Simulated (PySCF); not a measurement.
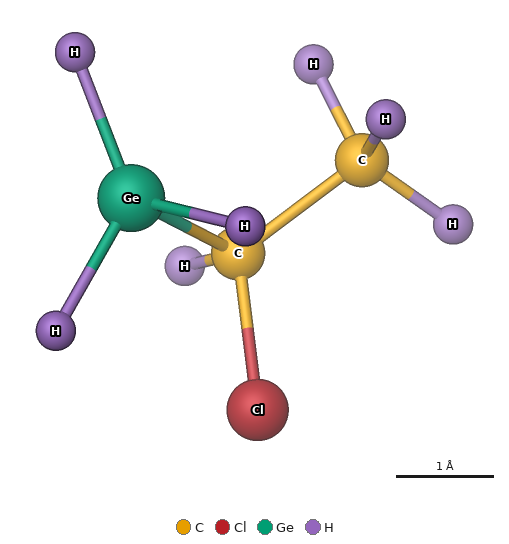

**Figure 1.** The structure as given in the input (ball-and-stick view, seen at a tilt). Sticks mark near contacts. Bond lengths as drawn: C–C 1.60 Å, C–Cl 1.72 Å, C–Ge 1.98 Å, C–H 1.10 to 1.29 Å and Ge–H 1.62 to 1.72 Å.

# Excited-state calculation of C2H7ClGe

- system: C2H7ClGe, SMILES C[C@@H](Cl)[GeH3]
- method: TDDFT wB97X-D/def2-SVPD, vertical, gas phase, core orbitals frozen in the response (PySCF 2.14.0)

The geometry comes from this level: GFN2-xTB, normal-mode sample at 1000 K. It belongs to a series of runs on one base structure; here: normal-mode sample 5 at 1000 K.

## Log
```
coarse grid: 41400 points
cycle   1  E = -2617.0739026983  dE = -6.731e-01  |g| = 4.177e-01  |ddm| = 3.563e+00
cycle   2  E = -2617.0857338964  dE = -1.183e-02  |g| = 4.022e-01  |ddm| = 1.124e+00
cycle   3  E = -2617.1111172911  dE = -2.538e-02  |g| = 2.844e-02  |ddm| = 4.983e-01
cycle   4  E = -2617.1113751658  dE = -2.579e-04  |g| = 1.799e-02  |ddm| = 8.238e-02
cycle   5  E = -2617.1114603298  dE = -8.516e-05  |g| = 4.594e-03  |ddm| = 3.736e-02
cycle   6  E = -2617.1114664907  dE = -6.161e-06  |g| = 1.128e-03  |ddm| = 9.611e-03
final grid: 84808 points
cycle   7  E = -2617.1107105556  dE = -1.877e-06  |g| = 9.024e-04  |ddm| = 1.031e-02
cycle   8  E = -2617.1107106367  dE = -8.118e-08  |g| = 8.073e-04  |ddm| = 2.746e-03
cycle   9  E = -2617.1107107545  dE = -1.177e-07  |g| = 9.818e-05  |ddm| = 1.006e-03
cycle  10  E = -2617.1107107589  dE = -4.433e-09  |g| = 4.313e-05  |ddm| = 2.735e-04
cycle  11  E = -2617.1107107597  dE = -8.213e-10  |g| = 1.218e-05  |ddm| = 1.098e-04
```

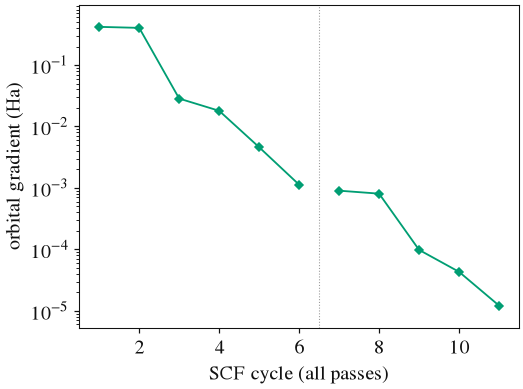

**Figure 2.** Convergence of the self-consistent field: orbital gradient against the SCF cycle. The dotted line marks the change from a coarse to the final integration grid. The first 6 cycles use a coarse grid, the final grid takes over at cycle 7, and the field converges after 11 cycles in all.

```
converged SCF energy = -2617.1107107597

Static polarisability (au): isotropic 78.475, principal 66.423 82.021 86.981

Singlet excitations
state   eV       nm        f      main configurations
  1   6.5478    189.4   0.08694   H->L 0.80, H->L+1 0.12
  2   6.6485    186.5   0.00194   H->L+1 0.75, H->L 0.09
  3   7.0013    177.1   0.05802   H-1->L 0.89
  4   7.1413    173.6   0.02708   H-1->L+1 0.77, H-1->L+2 0.08
  5   7.3027    169.8   0.04116   H->L+3 0.46, H->L+2 0.29

Triplet excitations (Tamm-Dancoff, eV): 5.7385 5.9703
```

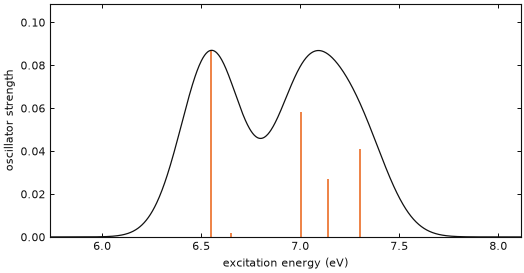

**Figure 3.** Computed excitations as sticks (degenerate states added up, dark ones marked on the axis), with a Gaussian envelope of 0.35 eV full width at half maximum, scaled to the tallest. Of the 5 states the lowest lies at 6.55 eV (f = 0.087); the strongest line is at 6.55 eV, or 189 nm (f = 0.087).

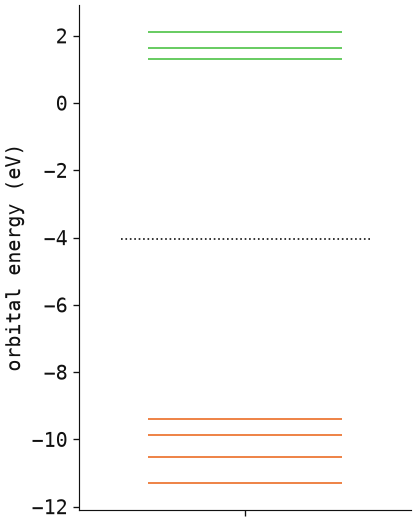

**Figure 4.** Orbital energies near the frontier; the dotted line parts filled from empty levels, and levels within 0.02 eV of each other stand side by side. Highest filled −9.38 eV, lowest empty 1.31 eV, 10.69 eV apart.

This output came from the following input.

## The input
```
{"job": {"kind": "uv", "xc": "wB97X-D", "basis": "def2-SVPD", "nstates": 5, "ntriplets": 2}, "charge": 0, "multiplicity": 1}
C      1.374835     0.462047    -0.249952
C      0.339283    -0.671864     0.210481
Cl     0.058371    -0.860992     1.900965
Ge    -1.449030     0.085660    -0.179622
H      1.345034     0.264007    -1.446174
H      2.320364     0.400287     0.520435
H      0.851542     1.638003    -0.193529
H      0.483868    -1.705514    -0.126870
H     -2.557129    -0.441794     1.019491
H     -1.802301     0.404468    -1.726215
H     -1.219416     1.384831     0.778554
```

The first line tells a small driver script what to run in PySCF; the rest is the geometry in Å.

## Results in brief

| quantity | value |
| --- | --- |
| outcome | converged |
| total energy | −2617.110711 hartree |
| HOMO | −9.38 eV |
| LUMO | 1.31 eV |
| dipole moment | 2.17 D |
| mean polarisability | 78.47 a.u. |
| lowest singlet excitation | 6.55 eV |
| hardware | 1 CPU thread, shared host |
| wall time | 27 s |
| peak memory | 0.71 GiB |

Spin–orbit coupling is left out, which matters for the heavy atoms.
